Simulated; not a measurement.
# YNb: one candidate of a structure search

Where does this trial cell of YNb go when cell and atoms are let free?

Computed with an electronic-structure code (DFT PBE, scalar-relativistic, plane waves, PAW, unless a step's input says otherwise).

**1. The starting structure**

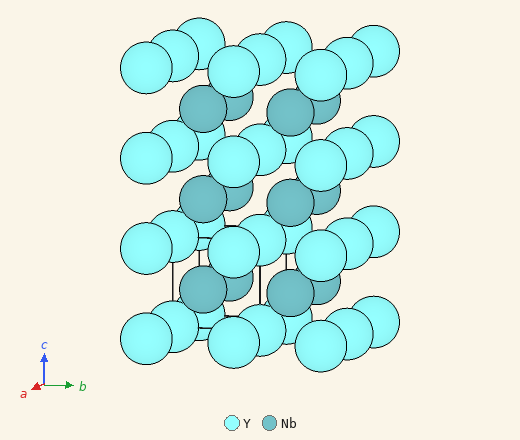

The starting structure, seen slightly off an axis (yttrium light teal, niobium teal). 2×2×3 cells are drawn. Atoms on the faces are drawn again on the opposite ones.

As a file:

```cif
data_structure
_symmetry_space_group_name_H-M 'P 1'
_symmetry_Int_Tables_number 1
_cell_length_a 3.1855
_cell_length_b 3.1855
_cell_length_c 3.1855
_cell_angle_alpha 90.000
_cell_angle_beta 90.000
_cell_angle_gamma 90.000
_cell_volume 32.32
loop_
_atom_site_label
_atom_site_type_symbol
_atom_site_fract_x
_atom_site_fract_y
_atom_site_fract_z
_atom_site_occupancy
Y1 Y 0.00000 0.00000 0.00000 1
Nb1 Nb 0.50000 0.50000 0.50000 1
```

Recipe of the guess: species swapped into a database cell of RbCl (Pm-3m, No. 221), with Y on the Rb sites and Nb on the Cl sites. Lengths come from tabulated atomic sizes and are only a guess.

**2. The guess as it stands, on a coarse mesh**

input.yaml

```yaml
crystal:
  lattice:
    - [3.18550969, 0.0, 0.0]
    - [0.0, 3.18550969, 0.0]
    - [0.0, 0.0, 3.18550969]
  atoms:
    - { symbol: "Y", position: [0.0, 0.0, 0.0] }
    - { symbol: Nb, position: [0.5, 0.5, 0.5] }
basis:
  ecutwfc: 420
kpoints:
  mp_grid: { grid: [6, 6, 6] }
hamiltonian:
  xc: pbe
scf:
  occupations: { method: gaussian, width: 0.1 }
  lower_state_search: "off"
output:
  forces: true
  stress: true
  eigenvalues: true
```

Command:

```sh
$ dft run input.yaml --threads 1 --pin off --max-ram 2048MiB --backend cpu --events-out ev --progress --plain --runs-dir out
```

Log, cut to the lines that bear on the results:

```text
[...]
SCF converged after 6 iterations
Free energy (F): -8397.892955 eV
[...]
E sigma→0 (E₀):  -8397.886618 eV
Entropy (-TS):   -0.012673 eV (-6.337 meV/atom)
Fermi energy:    20.220961 eV
[...]
--- Forces (eV/Å), atoms counted from 1 ---
  atom   1  Y     -0.00000000     0.00000000     0.00000000
  atom   2  Nb    -0.00000000    -0.00000000    -0.00000000
[...]
--- Stress (GPa, compression-positive) ---
       53.311405       0.000000       0.000000
       -0.000000      53.311405       0.000000
        0.000000       0.000000      53.311405
  P = ⅓ Tr σ = 53.3114 GPa (533.114 kbar)
--- Band table (eV; the first three rows and the last of 20) ---
  k-point 0: bands = ["-33.8591", "-20.5934", "-9.9771", "-9.9771", "-9.9771", "-0.3497", "-0.3497", "-0.3497", "15.0883", "15.8466", "15.8466", "21.1767", "21.1767", "21.1767", "25.2254", "25.2254"]
[...]
```

Run time: 1.4 s. Hardware: 1 thread of Arm Neoverse N1, shared host; peak memory 0.28 GiB.

From the probe: pressure 53.3 GPa, largest force 0.00 eV/Å, gap on this mesh none (metal). A guess like this is first relaxed loosely on the coarse mesh.

**3. Rough relaxation on the coarse mesh**

Changes to input.yaml since step 2:

```diff
@@ -21 +21,6 @@
   eigenvalues: true
+relax:
+  adjacent_minimum: "off"
+  f_tol: 0.04
+  max_steps: 70
+  cell: { stress_tol: 0.4 }
```

Command:

```sh
$ dft run input.yaml --threads 1 --pin off --max-ram 2048MiB --backend cpu --events-out ev --progress --plain --runs-dir out
```

Log:

```text
Warning: RAYON_NUM_THREADS=1 ignored (pool sized by the plan → 1); use --threads N
Engine: dft, aarch64-unknown-linux-gnu
Pseudopotentials: kind: paw
Pseudopotential: Y, paw, valence charge 11, recommended cutoff 420 eV (normal), Y.paw
Pseudopotential: Nb, paw, valence charge 13, recommended cutoff 420 eV (normal), Nb.paw
Functional definition: PBE
  parameter kappa = 0.804
  parameter beta = 0.06672455060314922
  exchange = pbe_x(kappa = kappa, mu = beta*pi^2/3)
  correlation = pbe_c(beta = beta)
Crystal: 2 atoms, lattice volume = 32.325 Å³
Basis set: ecut = 420 eV, 619 PW (Γ), exchange–correlation on 48×48×48 points (8 copies of the dense FFT grid, shifted against one another)
Bands: 16, of which v1, the nominal top of the filled ones, is band 12 counted from 1 (11 counted from 0)
Symmetry: 48 space group operations
Space group: Pm-3m (ITA 221), of the structure as read, at distance tolerance 3.2e-5 Å
k-points: 20 of 216
Non-local potential: Y, projectors of the file, l = 0: 3, l = 1: 2, l = 2: 2, l = 3: 1
Non-local potential: Nb, projectors of the file, l = 0: 3, l = 1: 2, l = 2: 2, l = 3: 1
PAW form: soft (Blöchl's): semilocal exchange-correlation on the pseudo side does not see the compensation charge
PAW one-centre angular grid: Y, 590 points (default); XC on 64 Gauss nodes
PAW one-centre angular grid: Nb, 590 points (default); XC on 64 Gauss nodes
Initial density: superposition of atomic densities (neutral atoms: chi_scale 0, normalization atom), corrected by the library's trained network
Initial wavefunctions: pseudopotential atomic-orbital guess
Functional: x = pbe(κ = 0.804, μ = 0.2195149727645171), c = pbe(β = 0.06672455060314922)
SCF iter   1: F=—  HF=-8397.895582 eV  |F-HF|=—  |Δ(HF+E_count)|=         —  Δρ=5.94e-3  dr2=1.20e-2  ethr=1.77e-3  ⟨swp⟩=5.0  Hψ=1423  notcnv=0
preconditioner: auto → none  [insulator: Δε(μ)=0.185 eV  Ē_g=12.568 eV  σ=0.100 eV  W_gap=0.71  n_scr=6 (ndim 8)  ℏωp=24.4 eV  f_vac=0.000  D(μ)=2.59/eV (n_scr^D=26)  ε∞_Penn≈4.8]
SCF iter   2: F=—  HF=-8397.893124 eV  |F-HF|=—  |Δ(HF+E_count)|=   2.46e-3  Δρ=2.34e-3  dr2=1.35e-3  ethr=4.99e-5  ⟨swp⟩=1.7  Hψ=525  notcnv=0
SCF iter   3: F=—  HF=-8397.892947 eV  |F-HF|=—  |Δ(HF+E_count)|=   1.77e-4  Δρ=4.41e-4  dr2=2.76e-5  ethr=5.64e-6  ⟨swp⟩=2.0  Hψ=371  notcnv=0
SCF iter   4: F=—  HF=-8397.892955 eV  |F-HF|=—  |Δ(HF+E_count)|=   7.44e-6  Δρ=7.06e-5  dr2=5.78e-7  ethr=1.15e-7  ⟨swp⟩=3.0  Hψ=556  notcnv=0
iter 5 did not close the SCF: its close was put off for the readings that it lacked (scf_convergence_deferred on its scf_iter line)
SCF iter   5: F=-8397.892955 eV  HF=-8397.892955 eV  |F-HF|=8.01e-9  |Δ(HF+E_count)|=   2.72e-7  Δρ=1.47e-5  dr2=3.33e-8  ethr=2.41e-9  ⟨swp⟩=2.4  Hψ=481  notcnv=0
SCF iter   6: F=-8397.892955 eV  HF=-8397.892955 eV  |F-HF|=0.00e0  |Δ(HF+E_count)|=   4.21e-9  Δρ=9.10e-7  dr2=6.52e-11  ethr=1.39e-10  ⟨swp⟩=2.7  Hψ=1058  notcnv=0
SCF 1 converged in 6 iterations: F = -8397.892955 eV  dr2 = 6.52e-11
relax step   1: F+E_penalty+E_count = -8397.89295484 eV  Δ(F+E_penalty+E_count) = +0.000e0 eV  max|allowed force component| = 2.432e-30 eV/Å  Δτ_max = 0.0000 Å  P = +53.311 GPa  Ω = 32.325 Å³  (6 SCF iters, dr2 threshold 1.00e-7 eV, accepted)
Crystal: 2 atoms, lattice volume = 37.287 Å³
Basis set: ecut = 420 eV, 739 PW (Γ), exchange–correlation on 48×48×48 points (8 copies of the dense FFT grid, shifted against one another)
Initial density: handed on by an earlier stage of this run
Initial wavefunctions: those handed on with the density
iter 1 solved again at ethr=2.44e-4 eV; its pass at ethr=3.10e-3 eV (dr2=5.86e-2 eV) is discarded
SCF iter   1: F=—  HF=-8399.086235 eV  |F-HF|=—  |Δ(HF+E_count)|=         —  Δρ=1.00e-2  dr2=5.92e-2  ethr=2.44e-4  ⟨swp⟩=1.0  Hψ=2016  notcnv=0
preconditioner: auto → none  [metal: Δε(μ)=0.054 eV  Ē_g=12.219 eV  σ=0.100 eV  W_gap=0.30  n_scr=6 (ndim 8)  ℏωp=22.8 eV  f_vac=0.000  D(μ)=4.34/eV (n_scr^D=56)]
SCF iter   2: F=—  HF=-8399.075064 eV  |F-HF|=—  |Δ(HF+E_count)|=   1.12e-2  Δρ=3.85e-3  dr2=5.91e-3  ethr=2.44e-4  ⟨swp⟩=2.0  Hψ=386  notcnv=0
SCF iter   3: F=—  HF=-8399.074344 eV  |F-HF|=—  |Δ(HF+E_count)|=   7.21e-4  Δρ=7.19e-4  dr2=1.31e-4  ethr=2.46e-5  ⟨swp⟩=1.9  Hψ=366  notcnv=0
SCF iter   4: F=—  HF=-8399.074374 eV  |F-HF|=—  |Δ(HF+E_count)|=   2.99e-5  Δρ=1.36e-4  dr2=2.52e-6  ethr=5.44e-7  ⟨swp⟩=2.2  Hψ=430  notcnv=0
iter 5 did not close the SCF: its close was put off for the readings that it lacked (scf_convergence_deferred on its scf_iter line)
SCF iter   5: F=-8399.074376 eV  HF=-8399.074376 eV  |F-HF|=1.12e-8  |Δ(HF+E_count)|=   1.92e-6  Δρ=5.52e-6  dr2=1.58e-8  ethr=1.05e-8  ⟨swp⟩=2.5  Hψ=504  notcnv=0
SCF iter   6: F=-8399.074376 eV  HF=-8399.074376 eV  |F-HF|=2.73e-11  |Δ(HF+E_count)|=   1.67e-9  Δρ=7.74e-7  dr2=1.02e-10  ethr=6.60e-11  ⟨swp⟩=1.9  Hψ=946  notcnv=0
SCF 2 converged in 6 iterations: F = -8399.074376 eV  dr2 = 1.02e-10
relax step   2: F+E_penalty+E_count = -8399.07437563 eV  Δ(F+E_penalty+E_count) = -1.181e0 eV  max|allowed force component| = 6.147e-30 eV/Å  Δτ_max = 0.0000 Å  P = +25.750 GPa  Ω = 37.287 Å³  energy of the carried Pulay correction = -6.478e-4 eV  (6 SCF iters, dr2 threshold 2.00e-7 eV, accepted)
Crystal: 2 atoms, lattice volume = 42.732 Å³
Basis set: ecut = 420 eV, 847 PW (Γ), exchange–correlation on 48×48×48 points (8 copies of the dense FFT grid, shifted against one another)
iter 1 solved again at ethr=2.78e-4 eV; its pass at ethr=3.10e-3 eV (dr2=6.68e-2 eV) is discarded
SCF iter   1: F=—  HF=-8399.662223 eV  |F-HF|=—  |Δ(HF+E_count)|=         —  Δρ=9.38e-3  dr2=6.72e-2  ethr=2.78e-4  ⟨swp⟩=1.0  Hψ=1958  notcnv=0
preconditioner: auto → none  [metal: Δε(μ)=0.050 eV  Ē_g=3.418 eV  σ=0.100 eV  W_gap=0.26  n_scr=6 (ndim 8)  ℏωp=16.1 eV  f_vac=0.000  D(μ)=4.63/eV (n_scr^D=80)]
SCF iter   2: F=—  HF=-8399.650650 eV  |F-HF|=—  |Δ(HF+E_count)|=   1.16e-2  Δρ=3.71e-3  dr2=6.38e-3  ethr=2.78e-4  ⟨swp⟩=1.9  Hψ=365  notcnv=0
SCF iter   3: F=—  HF=-8399.649948 eV  |F-HF|=—  |Δ(HF+E_count)|=   7.01e-4  Δρ=7.16e-4  dr2=1.44e-4  ethr=2.66e-5  ⟨swp⟩=1.9  Hψ=367  notcnv=0
SCF iter   4: F=—  HF=-8399.650001 eV  |F-HF|=—  |Δ(HF+E_count)|=   5.28e-5  Δρ=1.24e-4  dr2=3.20e-6  ethr=5.98e-7  ⟨swp⟩=2.2  Hψ=445  notcnv=0
iter 5 did not close the SCF: its close was put off for the readings that it lacked (scf_convergence_deferred on its scf_iter line)
SCF iter   5: F=-8399.650003 eV  HF=-8399.650003 eV  |F-HF|=1.38e-8  |Δ(HF+E_count)|=   1.99e-6  Δρ=8.46e-6  dr2=2.58e-8  ethr=1.33e-8  ⟨swp⟩=2.4  Hψ=507  notcnv=0
SCF iter   6: F=-8399.650003 eV  HF=-8399.650003 eV  |F-HF|=3.86e-10  |Δ(HF+E_count)|=   6.00e-9  Δρ=1.90e-6  dr2=1.17e-9  ethr=1.07e-10  ⟨swp⟩=2.0  Hψ=964  notcnv=0
SCF 3 converged in 6 iterations: F = -8399.650003 eV  dr2 = 1.17e-9
relax step   3: F+E_penalty+E_count = -8399.65000329 eV  Δ(F+E_penalty+E_count) = -5.756e-1 eV  max|allowed force component| = 3.484e-30 eV/Å  Δτ_max = 0.0000 Å  P = +9.333 GPa  Ω = 42.732 Å³  energy of the carried Pulay correction = -1.261e-3 eV  (6 SCF iters, dr2 threshold 2.00e-7 eV, accepted)
[... 13 lines left out ...]
relax step   4: F+E_penalty+E_count = -8399.76878997 eV  Δ(F+E_penalty+E_count) = -1.188e-1 eV  max|allowed force component| = 3.829e-30 eV/Å  Δτ_max = 0.0000 Å  P = +0.986 GPa  Ω = 46.590 Å³  energy of the carried Pulay correction = -1.645e-3 eV  (6 SCF iters, dr2 threshold 2.00e-7 eV, accepted)
[... 12 lines left out ...]
relax step   5: F+E_penalty+E_count = -8399.77039776 eV  Δ(F+E_penalty+E_count) = -1.608e-3 eV  max|allowed force component| = 6.607e-30 eV/Å  Δτ_max = 0.0000 Å  P = +0.077 GPa  Ω = 47.092 Å³  energy of the carried Pulay correction = -1.693e-3 eV  (6 SCF iters, dr2 threshold 2.00e-7 eV, accepted)
[... 12 lines left out ...]
relax step   6: F+E_penalty+E_count = -8399.77845165 eV  Δ(F+E_penalty+E_count) = -8.054e-3 eV  max|allowed force component| = 9.631e-30 eV/Å  Δτ_max = 0.0000 Å  P = +0.415 GPa  Ω = 47.092 Å³  stress off target by 4.15e-1 GPa  SCF on the basis re-selected at this cell (its energy is not comparable with the rows above)  (6 SCF iters)
[... 13 lines left out ...]
relax step   7: F+E_penalty+E_count = -8399.77875285 eV  Δ(F+E_penalty+E_count) = -3.012e-4 eV  max|allowed force component| = 3.468e-30 eV/Å  Δτ_max = 0.0000 Å  P = +0.026 GPa  Ω = 47.324 Å³  energy of the carried Pulay correction = -1.810e-5 eV  (6 SCF iters, dr2 threshold 2.00e-7 eV, accepted)
iter 1 solved again at ethr=1.84e-8 eV; its pass at ethr=3.10e-3 eV (dr2=4.41e-6 eV) is discarded
SCF iter   1: F=—  HF=-8399.778790 eV  |F-HF|=—  |Δ(HF+E_count)|=         —  Δρ=3.31e-5  dr2=1.20e-8  ethr=1.84e-8  ⟨swp⟩=3.0  Hψ=2384  notcnv=0
preconditioner: auto → none  [metal: Δε(μ)=0.056 eV  Ē_g=3.133 eV  σ=0.100 eV  W_gap=0.31  n_scr=6 (ndim 8)  ℏωp=15.3 eV  f_vac=0.000  D(μ)=3.87/eV (n_scr^D=32)]
SCF iter   2: F=—  HF=-8399.778771 eV  |F-HF|=—  |Δ(HF+E_count)|=   1.96e-5  Δρ=1.66e-5  dr2=2.98e-9  ethr=5.01e-11  ⟨swp⟩=2.1  Hψ=545  notcnv=0
iter 3 did not close the SCF: its close was put off for the readings that it lacked (scf_convergence_deferred on its scf_iter line)
SCF iter   3: F=-8399.778771 eV  HF=-8399.778771 eV  |F-HF|=9.82e-11  |Δ(HF+E_count)|=   4.34e-7  Δρ=5.11e-7  dr2=1.08e-10  ethr=1.24e-11  ⟨swp⟩=1.8  Hψ=365  notcnv=0
iter 4 did not close the SCF: its close was put off for the readings that it lacked (scf_convergence_deferred on its scf_iter line)
SCF iter   4: F=-8399.778771 eV  HF=-8399.778771 eV  |F-HF|=1.82e-12  |Δ(HF+E_count)|=  1.56e-10  Δρ=1.50e-7  dr2=4.81e-12  ethr=1.00e-12  ⟨swp⟩=1.8  Hψ=354  notcnv=0
iter 5 did not close the SCF: its close was put off for the readings that it lacked (scf_convergence_deferred on its scf_iter line)
SCF iter   5: F=-8399.778771 eV  HF=-8399.778771 eV  |F-HF|=0.00e0  |Δ(HF+E_count)|=  3.64e-12  Δρ=1.64e-8  dr2=8.64e-14  ethr=1.00e-12  ⟨swp⟩=1.0  Hψ=320  notcnv=0
iter 6 did not close the SCF: its close was put off for the readings that it lacked (scf_convergence_deferred on its scf_iter line)
SCF iter   6: F=-8399.778771 eV  HF=-8399.778771 eV  |F-HF|=3.64e-12  |Δ(HF+E_count)|=  3.64e-12  Δρ=4.27e-9  dr2=2.93e-15  ethr=1.00e-12  ⟨swp⟩=1.0  Hψ=320  notcnv=0
SCF iter   7: F=-8399.778771 eV  HF=-8399.778771 eV  |F-HF|=3.64e-12  |Δ(HF+E_count)|=    0.00e0  Δρ=2.16e-9  dr2=7.19e-16  ethr=1.00e-12  ⟨swp⟩=1.0  Hψ=720  notcnv=0
SCF 8 converged in 7 iterations: F = -8399.778771 eV  dr2 = 7.19e-16
relax step   8: F+E_penalty+E_count = -8399.77877119 eV  Δ(F+E_penalty+E_count) = -1.833e-5 eV  max|allowed force component| = 2.860e-30 eV/Å  Δτ_max = 0.0000 Å  P = +0.026 GPa  Ω = 47.324 Å³  stress off target by 2.61e-2 GPa  SCF on the basis re-selected at this cell (its energy is not comparable with the rows above)  (7 SCF iters)
basis re-selected at this cell: Δ(F+E_penalty+E_count) = -1.833e-5 eV, ΔP = -0.000 GPa vs the last step (what re-selecting the basis moved, of the pressure what is left beyond the Pulay correction that the steps carried, after the strain that the cell walked since its last selection, with what the two solves' SCF thresholds leave and, on support functions, any second-order correction that the steps lacked; it is no measure of the basis error at this ecutwfc). This SCF's stress stands 2.61e-2 GPa from its target on what of the cell is left free (relax.cell.stress_tol is 4.00e-1 GPa) and its largest allowed force component is 2.86e-30 eV/Å (relax.f_tol is 4.00e-2 eV/Å): within both
SCF converged after 7 iterations
Free energy (F): -8399.778771 eV
Harris-Foulkes:  -8399.778771 eV  (|F-HF|=3.64e-12)
Internal energy: -8399.759418 eV  (E = F + TS)
E sigma→0 (E₀):  -8399.769095 eV
Entropy (-TS):   -0.019353 eV (-9.677 meV/atom)
Fermi energy:    13.195660 eV
--- Per-component energies (eV) ---
  E_band       = -200.087280
  E_kinetic    = 699.961542
  E_local      = -1360.515917  (includes V_loc(G=0)·N_el)
  E_nonlocal   = 172.081808
  E_hartree    = 430.449737
  E_xc         = -348.128647
  E_vxc        = -411.063986  (∫ρ·V_xc dr)
  E_paw        = -5899.274814  (= ΣΔE_a)
  E_vpaw       = -161.450210  (= ΣTr[D̂ρ^β])
  E_aug_tail   = 0.000008  (compensation charges beyond the density's cutoff)
  E_ewald      = -2094.333135
  E_smearing   = -0.019353  (= −TS)
  E_closure    = -0.000000  (closes the sum)
  Σ components = -8399.778771   (vs F -8399.778771, Δ=0.00e0)
--- Forces (eV/Å), atoms counted from 1 ---
  atom   1  Y     -0.00000000    -0.00000000     0.00000000
  atom   2  Nb    -0.00000000     0.00000000    -0.00000000
  max |Σ_I F_I| component: 6.90e-30 eV/Å
--- Stress (GPa, compression-positive) ---
        0.026110      -0.000000       0.000000
       -0.000000       0.026110      -0.000000
        0.000000      -0.000000       0.026110
  P = ⅓ Tr σ = 0.0261 GPa (0.261 kbar)
--- Band table (eV; the first three rows and the last of 20) ---
  k-point 0: bands = ["-41.4324", "-28.2964", "-17.4708", "-17.4708", "-17.4708", "-8.2403", "-8.2403", "-8.2403", "8.0710", "10.7824", "10.7824", "14.0621", "14.0621", "14.0621", "17.0005", "17.0005"]
  k-point 1: bands = ["-41.4309", "-28.2921", "-17.4921", "-17.4674", "-17.4674", "-8.3291", "-8.2393", "-8.2393", "8.5383", "11.0230", "11.1132", "13.9774", "13.9774", "14.2164", "16.3171", "17.1696"]
  k-point 2: bands = ["-41.4279", "-28.2835", "-17.5343", "-17.4606", "-17.4606", "-8.5016", "-8.2373", "-8.2373", "9.7573", "11.6404", "11.6919", "13.8686", "13.8686", "14.5909", "14.9174", "16.3807"]
  k-point 19: bands = ["-41.4154", "-28.2341", "-17.5451", "-17.5451", "-17.5451", "-8.5122", "-8.5122", "-8.5122", "12.5477", "12.5477", "12.5477", "13.0600", "13.0600", "13.0600", "15.9531", "15.9531"]
--- Relaxed structure (6 steps of the walk, 6 accepted, 2 SCFs on fresh bases) ---
  F+E_penalty+E_count = -8399.77877119 eV   max|allowed force component| = 2.860e-30 eV/Å   (the final SCF, on the basis selected at the relaxed cell)
  cell:  # Å, volume = 47.3245 Å³
    - [3.6171118387425554, -1.1254653112512906e-33, -1.5407439555097887e-33]
    - [-1.1254653112512913e-33, 3.6171118387425554, -1.0271626370065257e-33]
    - [-8.987673073807101e-34, -1.0271626370065257e-33, 3.6171118387425554]
  atoms:
    - { symbol: Y, position: [-1.561859641683093e-34, 6.675690403966805e-35, -1.5114770725957037e-35] }
    - { symbol: Nb, position: [0.5, 0.5, 0.5] }
```

Wall time 13 s (1 thread of Arm Neoverse N1, shared host); peak memory 0.3 GiB.

The steps of the relaxation:

| step | energy from step 1 (eV/cell) | largest force component (eV/Å) | pressure (GPa) | volume (Å³) |
| --- | --- | --- | --- | --- |
| 1 | 0.0000 | 0.0000 | 53.31 | 32.32 |
| 2 | -1.1814 | 0.0000 | 25.75 | 37.29 |
| 3 | -1.7570 | 0.0000 | 9.33 | 42.73 |
| 4 | -1.8758 | 0.0000 | 0.99 | 46.59 |
| 5 | -1.8774 | 0.0000 | 0.08 | 47.09 |
| 6 | -1.8855 | 0.0000 | 0.42 | 47.09 |
| 7 | -1.8858 | 0.0000 | 0.03 | 47.32 |
| 8 | -1.8858 | 0.0000 | 0.03 | 47.32 |

Step 1 is the start. Steps 6, 8 each repeat the geometry before them on a plane-wave basis chosen anew, so the energy can jump there without any move.

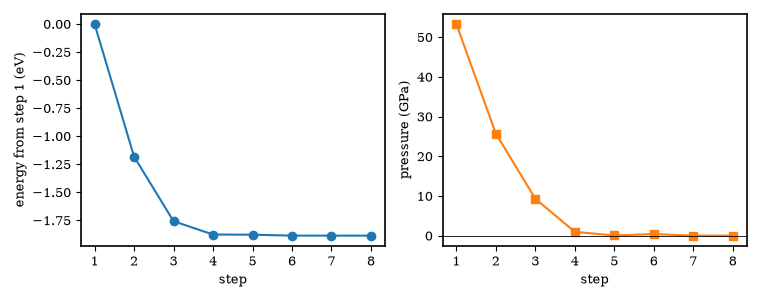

Energy and pressure along the relaxation.

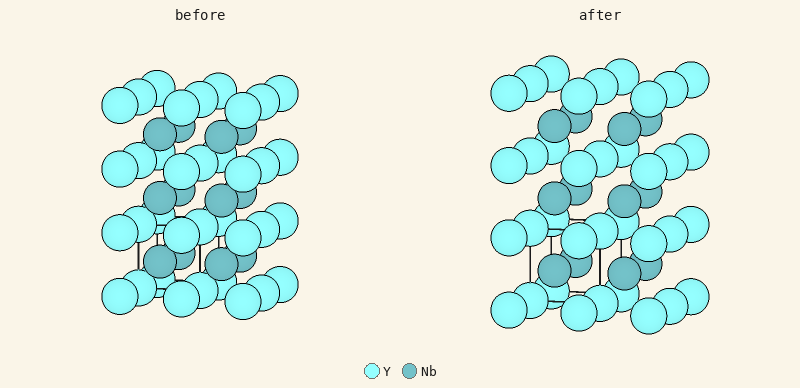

Before and after, at one scale.

|  | before | after | change |
| --- | --- | --- | --- |
| a (Å) | 3.186 | 3.617 | +13.5 % |
| b (Å) | 3.186 | 3.617 | +13.5 % |
| c (Å) | 3.186 | 3.617 | +13.5 % |
| volume (Å³/atom) | 16.16 | 23.66 | +46.4 % |
| shortest distance (Å) | 2.759 | 3.133 | +13.5 % |
| space group (0.01 Å) | Pm-3m | Pm-3m | same |

The run keeps the 48 symmetry operations of the start, so it could not have lowered the symmetry.

**4. Spin check on a coarse mesh**

input.yaml

```yaml
crystal:
  lattice:
    - [3.6171118387, 0.0, 0.0]
    - [0.0, 3.6171118387, 0.0]
    - [0.0, 0.0, 3.6171118387]
  atoms:
    - { symbol: "Y", position: [0.0, 0.0, 0.0] }
    - { symbol: Nb, position: [0.5, 0.5, 0.5], spin: 1.0 }
basis:
  ecutwfc: 420
kpoints:
  mp_grid: { grid: [6, 6, 6] }
hamiltonian:
  xc: pbe
scf:
  occupations: { method: gaussian, width: 0.1 }
  lower_state_search: "off"
output:
  forces: true
  stress: true
  eigenvalues: true
  populations: true
magnetization:
  spin_polarized: true
```

Command:

```sh
$ dft run input.yaml --threads 1 --pin off --max-ram 2048MiB --backend cpu --events-out ev --progress --plain --runs-dir out
```

Log, cut to the lines that bear on the results:

```text
[...]
SCF converged after 18 iterations
Magnetization: 0.0000 μB (12.0000 up, 12.0000 down)
Absolute magnetization: 0.0000 μB (∫|ρ↑−ρ↓|, with the PAW one-centre terms)
Spin contamination: 0.0000 ħ² per cell (⟨S²⟩ above its minimum at these occupations)
Per-site moments (μB) at R_I (Å): [(4.017036783722179e-7, 1.292160680515502), (2.1046018119884134e-6, 1.292160680515502)]
Free energy (F): -8399.778771 eV
[...]
E sigma→0 (E₀):  -8399.769095 eV
Entropy (-TS):   -0.019353 eV (-9.677 meV/atom)
Fermi energy:    13.195659 eV
[...]
--- Forces (eV/Å), atoms counted from 1 ---
  atom   1  Y     -0.00000000     0.00000000     0.00000000
  atom   2  Nb     0.00000000    -0.00000000    -0.00000000
[...]
--- Stress (GPa, compression-positive) ---
        0.026110      -0.000000       0.000000
        0.000000       0.026110       0.000000
        0.000000       0.000000       0.026110
  P = ⅓ Tr σ = 0.0261 GPa (0.261 kbar)
--- Band table (eV; the first three rows and the last of 40) ---
  k-point 0 ↑: bands = ["-41.4324", "-28.2964", "-17.4708", "-17.4708", "-17.4708", "-8.2403", "-8.2403", "-8.2403", "8.0710", "10.7824", "10.7824", "14.0621", "14.0621", "14.0621", "17.0005", "17.0005", "19.5391"]
[...]
--- Löwdin populations: 2 sites ---
  site symbol       q [e]    m [muB]
     0      Y     10.9050     0.0000
     1     Nb     13.0151     0.0000
  spilling = 0.003326 (of n_electrons = 24.000000)
```

It took 7.6 s on 1 thread of Arm Neoverse N1, shared host; peak memory 0.3 GiB.

By site:

| atom | Löwdin electrons |
| --- | --- |
| Y1 | 10.91 |
| Nb2 | 13.02 |

The same cell is solved with trial moments on Nb. The largest site moment that stays is 0.00 μB and the cell's total 0.00 μB. The workflow keeps spin only above 0.25 μB on a site, so the next run goes without spin.

(Continued in part 2 of 2.)
